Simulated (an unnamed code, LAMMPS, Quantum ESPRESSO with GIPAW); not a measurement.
# From local structure to NMR parameters in Ge3Si10O26

The model is an amorphous germanium-doped silica of 39 atoms, Ge3Si10O26, relaxed by DFT.

```
Ge Si O
1.0
     8.45882    0.07298    0.23734
     0.07298    7.79801   -0.23166
     0.23734   -0.23166    8.42119
Ge Si O
3 10 26
Direct
  0.35860 0.84935 0.77286
  0.70973 0.94748 0.84009
  0.85149 0.62238 0.00477
  0.43698 0.16785 0.35462
  0.54064 0.50094 0.19890
  0.93240 0.46053 0.47866
  0.64733 0.25741 0.64054
  0.04958 0.04243 0.92391
  0.08614 0.36721 0.77947
  0.02381 0.78519 0.30543
  0.07915 0.15813 0.27873
  0.38373 0.80683 0.38626
  0.42731 0.47722 0.86562
  0.35293 0.88572 0.56945
  0.98259 0.74105 0.12051
  0.06967 0.44820 0.60740
  0.49950 0.96964 0.88259
  0.24535 0.19003 0.36290
  0.52102 0.29825 0.23281
  0.43236 0.63841 0.75278
  0.97456 0.33316 0.32101
  0.11577 0.13099 0.08647
  0.98594 0.99105 0.34657
  0.49963 0.22038 0.52944
  0.72446 0.53360 0.14758
  0.92732 0.66048 0.42666
  0.95323 0.44665 0.91003
  0.16591 0.87379 0.86656
  0.73636 0.07237 0.66993
  0.43257 0.54396 0.05157
  0.49005 0.62982 0.35476
  0.26137 0.38515 0.84238
  0.06157 0.16044 0.76976
  0.21442 0.75910 0.31382
  0.57599 0.34653 0.81135
  0.85827 0.01988 0.96753
  0.47531 0.96484 0.29811
  0.76600 0.39461 0.55892
  0.75846 0.72279 0.84709
```

Atoms are numbered through the whole cell, in this order.

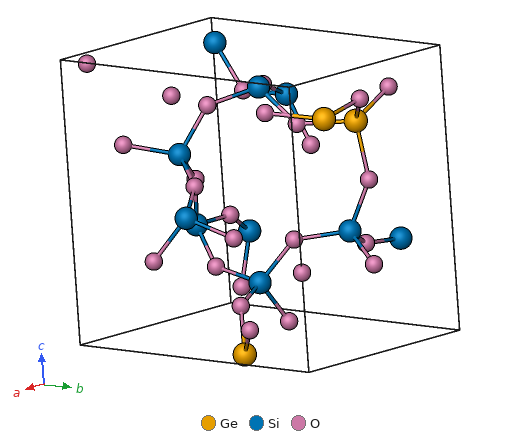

The relaxed model (germanium orange, silicon blue, oxygen pink). Bonds to atoms that aren't drawn are left out.

| atom | surroundings | further | mean bond (Å) | bridge angle (°) |
| --- | --- | --- | --- | --- |
| Ge1 | Ge[4] | next 1 Ge, 3 Si | 1.768 | 135 |
| Ge2 | Ge[4] | next 2 Ge, 2 Si | 1.790 | 126 |
| Ge3 | Ge[4] | next 1 Ge, 3 Si | 1.759 | 141 |
| O14 | bridging Ge-O-Si | - | 1.696 | 147 |
| O15 | bridging Ge-O-Si | - | 1.697 | 142 |
| O16 | bridging Si-O-Si | - | 1.633 | 136 |
| O17 | bridging Ge-O-Ge | - | 1.797 | 123 |
| O18 | bridging Si-O-Si | - | 1.626 | 149 |
| O19 | bridging Si-O-Si | - | 1.631 | 143 |
| O20 | bridging Ge-O-Si | - | 1.682 | 134 |
| O21 | bridging Si-O-Si | - | 1.629 | 137 |
| O22 | bridging Si-O-Si | - | 1.632 | 143 |
| O23 | bridging Si-O-Si | - | 1.647 | 129 |
| O24 | bridging Si-O-Si | - | 1.625 | 149 |
| O25 | bridging Ge-O-Si | - | 1.684 | 144 |
| O26 | bridging Si-O-Si | - | 1.645 | 139 |
| O27 | bridging Ge-O-Si | - | 1.678 | 150 |
| O28 | bridging Ge-O-Si | - | 1.718 | 134 |
| O29 | bridging Ge-O-Si | - | 1.720 | 127 |
| O30 | bridging Si-O-Si | - | 1.628 | 136 |
| O31 | bridging Si-O-Si | - | 1.638 | 135 |
| O32 | bridging Si-O-Si | - | 1.607 | 155 |
| O33 | bridging Si-O-Si | - | 1.631 | 124 |
| O34 | bridging Si-O-Si | - | 1.629 | 152 |
| O35 | bridging Si-O-Si | - | 1.638 | 135 |
| O36 | bridging Ge-O-Si | - | 1.716 | 129 |
| O37 | bridging Si-O-Si | - | 1.653 | 122 |
| O38 | bridging Si-O-Si | - | 1.633 | 156 |
| O39 | bridging Ge-O-Ge | - | 1.796 | 126 |

Estimate the calculated NMR parameters of the sites listed (PBE; shieldings by GIPAW, field gradients by a separate PAW run).

Shifts follow from reference lines fitted to measured solids with this functional and these files. 17O: δ = (263.5 − σ) / 1.182, zero at liquid water, fitted to 7 measured sites in Al2O3, Li2SO4·H2O, MgO, Na2Si2O5 and SiO2, with a scatter of 5.0 ppm (standard error over the points kept). Those crystals were relaxed in atoms and cell by the unnamed code on the PAW set used for this model (soft_1). The σ that goes into the line is σ_iso plus the shape term of a spherical sample, 7.5 ppm here. Of the shifts, some of 17O (fitted from -8 to 109 ppm) lie beyond the fitted range, where the error can exceed the scatter.

σ_iso holds no macroscopic shape term. C_Q is for 73Ge and 17O.

| atom | σ_iso (ppm) | span (ppm) | δ_iso (ppm) | C_Q (MHz) | η_Q |
| --- | --- | --- | --- | --- | --- |
| Ge1 | 1380 | 78 | - | -16.98 | 0.24 |
| Ge2 | 1348 | 78 | - | -65.6 | 0.21 |
| Ge3 | 1401 | 68 | - | 11.38 | 0.76 |
| O14 | 191.7 | - | 54.5 | -8.07 | 0.18 |
| O15 | 179.1 | - | 65.1 | -7.95 | 0.22 |
| O16 | 205.0 | - | 43.2 | -5.92 | 0.27 |
| O17 | 130.9 | - | 105.9 | -8.76 | 0.71 |
| O18 | 202.2 | - | 45.5 | -6.34 | 0.12 |
| O19 | 209.5 | - | 39.4 | -6.33 | 0.26 |
| O20 | 173.2 | - | 70.1 | -6.97 | 0.48 |
| O21 | 203.7 | - | 44.3 | -6.00 | 0.32 |
| O22 | 202.6 | - | 45.2 | -6.26 | 0.19 |
| O23 | 200.7 | - | 46.8 | -6.06 | 0.38 |
| O24 | 204.4 | - | 43.7 | -6.35 | 0.29 |
| O25 | 186.8 | - | 58.6 | -7.78 | 0.26 |
| O26 | 208.7 | - | 40.0 | -6.70 | 0.31 |
| O27 | 196.1 | - | 50.7 | -7.72 | 0.22 |
| O28 | 172.9 | - | 70.3 | -8.40 | 0.43 |
| O29 | 154.1 | - | 86.2 | -7.78 | 0.48 |
| O30 | 202.4 | - | 45.4 | -5.64 | 0.37 |
| O31 | 209.2 | - | 39.6 | -6.31 | 0.35 |
| O32 | 207.1 | - | 41.4 | -6.21 | 0.07 |
| O33 | 188.9 | - | 56.8 | -5.22 | 0.67 |
| O34 | 198.1 | - | 49.0 | -6.47 | 0.04 |
| O35 | 204.1 | - | 43.9 | -5.98 | 0.39 |
| O36 | 141.8 | - | 96.7 | -7.44 | 0.62 |
| O37 | 194.4 | - | 52.1 | -5.64 | 0.45 |
| O38 | 205.3 | - | 42.9 | -6.91 | 0.17 |
| O39 | 126.5 | - | 109.6 | -8.80 | 0.51 |

A cell this small, quenched at 10 K/ps, samples local units but gives no reliable shares of them. In tests on four oxide crystals this set-up gave field gradients 4 to 9 % above those of a second PAW code at oxygen, and 6 % below at Al in corundum. The response used a single k-point, (¼, ¼, ¼). In tests on three oxide cells of about 25 atoms that left errors of 1 to 3.5 ppm on Si and Al, under 1 ppm on B, Li and H and 5 to 12 ppm on O (r.m.s., against a shifted 2×2×2 mesh); other nuclei were not tested. Spans missed by up to 10 ppm on Si and Al and by tens of ppm on O, so none are given for anions.

Measured cost of this study's runs, whether or not they are used above (PBE, Si10Ge3O26, 39 atoms), on shared hosts:

| program | run | k-mesh | cutoff | hardware | wall time |
| --- | --- | --- | --- | --- | --- |
| unnamed code | SCF and fields at the nuclei | 2×2×2 | 420 eV | 4 threads of Arm Neoverse V1 | 25 s |

Each time is that of one step. Some steps read the files of earlier runs, which need not all be listed here.

[Logs are printed without paths, hosts, clocks, repeated set-up lines and the standing remarks that a program may print on its own settings, such as how far it seeks lower states.]

[Hosts, paths, dates, database ids (printed as entryN), source tags and the programs' standing remarks are cut or masked in the printed files.]

[Where a shifted k mesh is named, it is that of the shielding runs; field gradients and relaxations by the unnamed code can have run on the unshifted mesh.]

[This study's Quantum ESPRESSO runs used a patched development version (8.0dev).]
